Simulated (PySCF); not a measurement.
# C6H14BNO2: what the fields show

```yaml
atoms:
  - { symbol: C, position_ang: [-2.9434, 1.9101, -0.9430] }
  - { symbol: C, position_ang: [-1.8236, 1.4991, -1.0890] }
  - { symbol: B, position_ang: [-0.4038, 0.9474, -1.3120] }
  - { symbol: O, position_ang: [0.0395, 0.5754, -2.5510] }
  - { symbol: N, position_ang: [-1.9030, -1.8158, -0.1241] }
  - { symbol: C, position_ang: [-1.8395, -1.7406, 1.3294] }
  - { symbol: O, position_ang: [0.3784, 0.8392, -0.2271] }
  - { symbol: C, position_ang: [1.7103, 0.3472, -0.2546] }
  - { symbol: C, position_ang: [2.6510, 1.4633, 0.1935] }
  - { symbol: C, position_ang: [1.8006, -0.8571, 0.6796] }
  - { symbol: H, position_ang: [-3.9247, 2.2651, -0.8117] }
  - { symbol: H, position_ang: [-0.5854, 0.6770, -3.2658] }
  - { symbol: H, position_ang: [-2.6893, -1.2699, -0.4628] }
  - { symbol: H, position_ang: [-1.0684, -1.3969, -0.5237] }
  - { symbol: H, position_ang: [-1.7058, -0.7226, 1.7206] }
  - { symbol: H, position_ang: [-1.0070, -2.3524, 1.6749] }
  - { symbol: H, position_ang: [-2.7619, -2.1579, 1.7350] }
  - { symbol: H, position_ang: [1.9616, 0.0427, -1.2790] }
  - { symbol: H, position_ang: [3.6728, 1.0967, 0.2405] }
  - { symbol: H, position_ang: [2.6054, 2.2958, -0.5044] }
  - { symbol: H, position_ang: [2.3547, 1.8201, 1.1772] }
  - { symbol: H, position_ang: [2.8210, -1.2311, 0.7044] }
  - { symbol: H, position_ang: [1.1397, -1.6524, 0.3409] }
  - { symbol: H, position_ang: [1.5090, -0.5625, 1.6856] }
```

Geometry: GFN2-xTB; at this geometry the atoms fall into two loosely joined parts.

All numbers below come from PySCF 2.14.0, PBE0/pcSseg-1, SCF density, gas phase, non-relativistic.

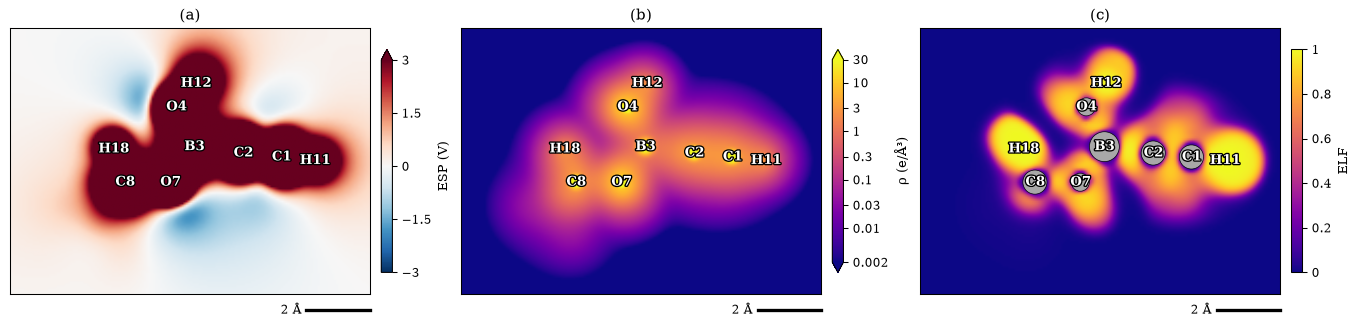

Figure 1. (a) electrostatic potential; (b) electron density; (c) ELF on the plane of atoms C2, B3 and O4. Grey discs cover the atomic cores in the ELF map.

What does the map show?

Answer.
- The section cuts through C, B, O and H sites.
- C–C (1.20 Å): the density is about 2.8 e/Å³ at the midpoint; the ELF peaks at about 0.85 between the atoms (a short, multiple covalent bond).
- B–O (1.34 Å): ρ is about 2.2 e/Å³ halfway; the ELF peaks at about 0.90 between the atoms, as expected for a short, strongly polar bond.
- C–O (1.42 Å): ρ is about 2 e/Å³ halfway, with its minimum of 1.7 e/Å³ about 0.5 Å from C; the ELF peaks at about 0.90 between the atoms (a shared but strongly polarised pair).
- C–B (1.54 Å): ρ at the midpoint is about 1.4 e/Å³; the ELF peaks at about 1 between the atoms (a covalent bond).
- O–H (0.95 Å): ρ at the midpoint is about 3.8 e/Å³; the ELF climbs to about 1 towards the hydrogen, as it does in any bond to H (a covalent bond by its length).
- The ELF also peaks beside O7 and O4, away from the bonds: lone-pair regions.
- In this plane, outside the dense part of the molecule, the potential is most negative (−1.8 V) near O7.

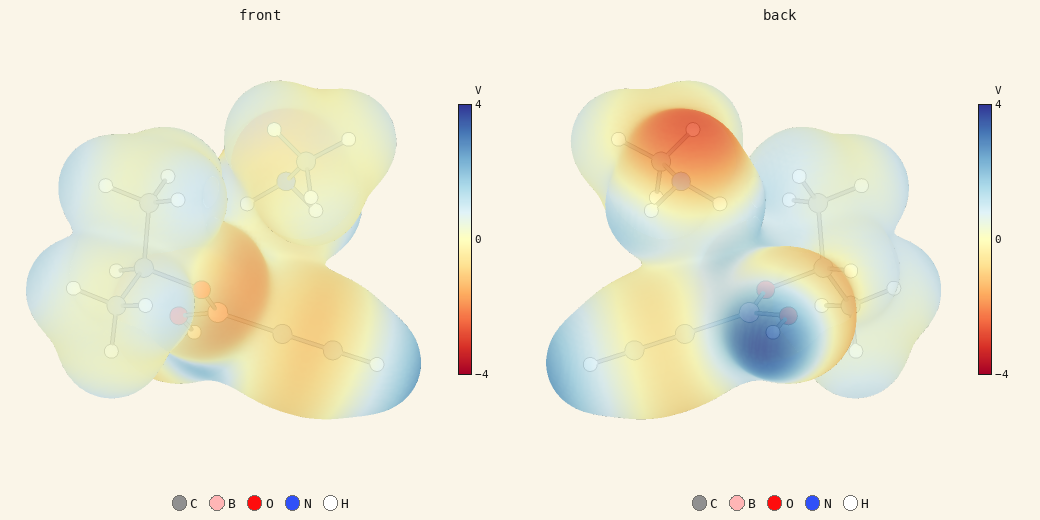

Figure 2. The molecular electrostatic potential painted on the density surface at 0.004 e/bohr³, seen from the front and from behind; red is negative and blue positive.

Which sites attract a positive test charge, and which a negative one?

Answer. A positive charge is drawn to the negative regions and a negative charge to the positive ones. The most negative region (about −2.5 V, or −58 kcal/mol for a unit charge) lies over N5, the most positive (about +3.3 V, or +76 kcal/mol for a unit charge) over H12. N5 is a likely acceptor of a hydrogen bond.

Run time: the PBE0/pcSseg-1 NMR shielding run behind this (24 atoms in its input) needed 2.2 min (wall time) on one thread of Arm Neoverse N1, with a peak memory of 1 GiB. The host was shared, so the time is rough.
